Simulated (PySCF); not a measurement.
**C2H5Al: excited-state calculation**

System: C2H5Al, SMILES C=[CH][AlH2].
Method: TDDFT KT3/pcseg-1, vertical, gas phase, core orbitals frozen in the response (PySCF 2.14.0).

Some settings of this run were made unusual or wrong on purpose. The geometry comes from this level: GFN2-xTB.

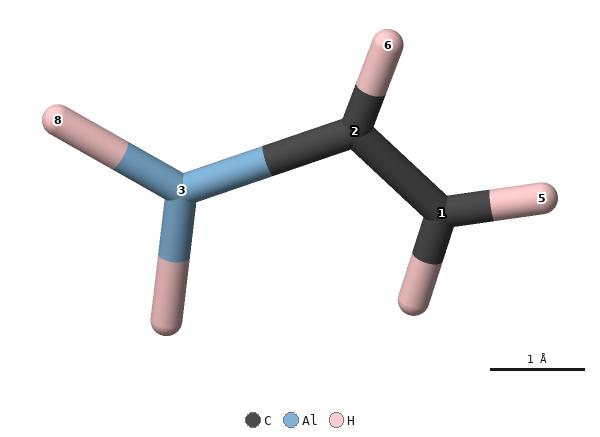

Figure 1. The structure as given in the input (stick view, seen at a tilt; atoms are numbered from 1 in the order of the input). Sticks mark near contacts.

## The input
```
{"job": {"kind": "uv", "xc": "KT3", "basis": "pcseg-1", "nstates": 3, "ntriplets": 2, "tda": false, "scf": {"aux": "def2-universal-jfit", "max_cycle": 74}}, "charge": 0, "multiplicity": 1}
C     -1.241057    -0.461092     0.202829
C     -0.401401     0.557794     0.410270
Al     1.388208     0.236673    -0.370975
H     -0.910045    -1.338598    -0.345649
H     -2.266659    -0.490043     0.548195
H     -0.779985     1.416834     0.966225
H      1.607505    -1.103040    -1.122516
H      2.612491     1.190885    -0.312944
```

The first line tells a small driver script what to run in PySCF; the rest is the geometry in Å.

Machine: 1 CPU thread, shared host.

Run as:
```bash
OMP_NUM_THREADS=1 python <driver script> task.json out
```

## Output
```
final grid: 61168 points
cycle   1  E = -324.8726802230  dE = -7.002e-03  |g| = 3.950e-01  |ddm| = 2.722e+00
cycle   2  E = -324.8004487857  dE =  7.223e-02  |g| = 6.210e-01  |ddm| = 1.121e+00
cycle   3  E = -324.9225124354  dE = -1.221e-01  |g| = 5.605e-02  |ddm| = 7.737e-01
cycle   4  E = -324.9238960692  dE = -1.384e-03  |g| = 2.044e-02  |ddm| = 1.253e-01
cycle   5  E = -324.9239490438  dE = -5.297e-05  |g| = 1.599e-02  |ddm| = 3.421e-02
cycle   6  E = -324.9240285467  dE = -7.950e-05  |g| = 5.015e-04  |ddm| = 1.558e-02
cycle   7  E = -324.9240286416  dE = -9.492e-08  |g| = 1.280e-04  |ddm| = 1.407e-03
cycle   8  E = -324.9240286480  dE = -6.392e-09  |g| = 2.442e-05  |ddm| = 2.957e-04
cycle   9  E = -324.9240286483  dE = -2.581e-10  |g| = 4.868e-06  |ddm| = 5.742e-05
converged SCF energy = -324.9240286483

Static polarisability (au): isotropic 46.329, principal 28.002 46.083 64.904

Singlet excitations
state   eV       nm        f      main configurations
  1   4.7223    262.6   0.00021   H->L 0.99
  2   4.9418    250.9   0.00002   H-2->L 0.99
  3   5.3149    233.3   0.09959   H-1->L 0.89, H-1->L+1 0.09

Triplet excitations (Tamm-Dancoff, eV): 4.0337 4.3838
```

## What the run reported

| quantity | value |
| --- | --- |
| outcome | converged |
| total energy | −324.924029 hartree |
| HOMO | −6.98 eV |
| LUMO | −2.35 eV |
| dipole moment | 0.83 D |
| mean polarisability | 46.33 a.u. |
| lowest singlet excitation | 4.72 eV |
| wall time | 2.6 s |
| peak memory | 0.5 GiB |

## Diagnosis

Some settings of this run were drawn to be unusual or wrong. It converged; results that depend on the unusual settings are not reference values.

Hardware used: one thread of Arm Neoverse V1. The machine was shared with other jobs.
